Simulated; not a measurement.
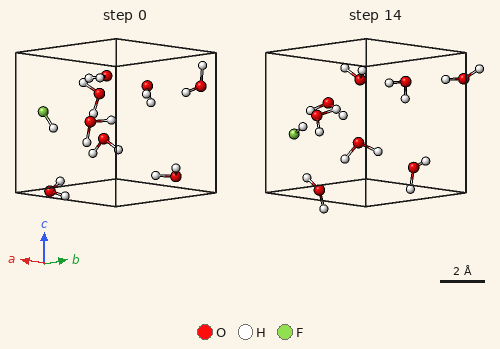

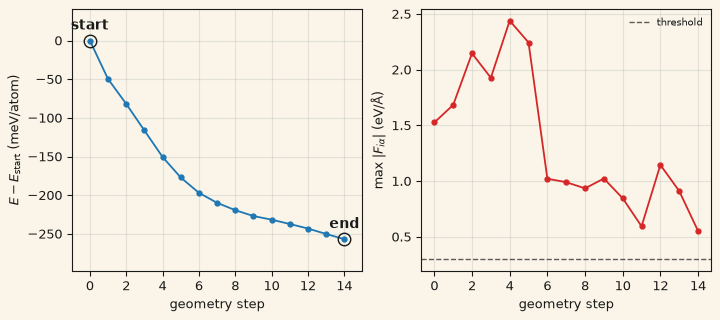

First and last geometry of a relaxation of an amorphous cell of composition H17O8F, with the history of the run. Style: ball-and-stick. Shown: the cell of the calculation, from a free direction.

The cell holds 8 H2O + 1 HF. The run prepares the start of a later molecular dynamics calculation, from a guessed geometry.

Method: DFT PBEsol, scalar-relativistic, plane waves, PAW. (plane-wave cutoff 420 eV; k-point mesh 1 × 1 × 1; occupations fermi dirac; smearing width 0.05 eV; no spin polarisation; atoms relaxed in a fixed cell; force threshold 0.3 eV/Å; at most 15 steps)

Did the run converge, and what did it change?

Answer. The relaxation stopped without meeting its thresholds, so the last structure isn't shown to be converged. It used up its limit of 15 steps. An H atom moves most: 1.90 Å roughly along [1 0 −1]. Largest moves by element: H 1.90 Å, O 1.19 Å, F 1.03 Å. The cell stays as it was. Among the contacts that change: F–H 0.934 → 1.008 Å, H–O 0.969 → 1.026 Å, H–O 0.969 → 1.004 Å. Among the angles between lasting bonds that change: H–O–H 104.0° → 110.9°, H–O–H 104.0° → 109.6°, H–O–H 104.0° → 99.9°. The energy falls by 257 meV per atom in 14 geometry steps. The largest force component goes from 1.5 to 0.55 eV/Å. The run took 26 s on 1 thread of Arm Neoverse V2, with other jobs on the host, peak memory 0.34 GiB.

Limits of the set-up: the program's low-accuracy preset was used; the periodic images lie only 6.5 Å apart, so the values are limited by the cell's size.
